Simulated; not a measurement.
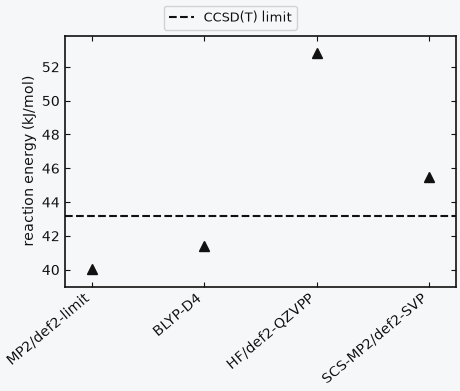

Electronic reaction energy of BNH₂ClF (NB(F)Cl) + HCl (Cl) → BCl₂F (FB(Cl)Cl) + NH₃ (N) (SMILES in brackets) at several levels (functionals in def2-TZVPP unless a basis is named), isolated molecules at PBE0-D4 triple-zeta geometries, minima by their frequencies, no zero-point or thermal terms. The line is frozen-core CCSD(T) at the basis limit (MP2 extrapolated from triple and quadruple zeta, plus CCSD(T) less MP2 in a smaller set). The distance of SCS-MP2/def2-SVP to the limit includes basis error.

**What range do the values span, the line included?**

From 40.0 kJ/mol (MP2/def2-limit) to 52.8 kJ/mol (HF/def2-QZVPP).

**Give the values.**

```csv
level,kJ/mol,less CCSD(T) limit
MP2/def2-limit,40.0,−3.2
BLYP-D4,41.4,−1.8
HF/def2-QZVPP,52.8,9.6
SCS-MP2/def2-SVP,45.5,2.3
CCSD(T) limit,43.2,0.0
```
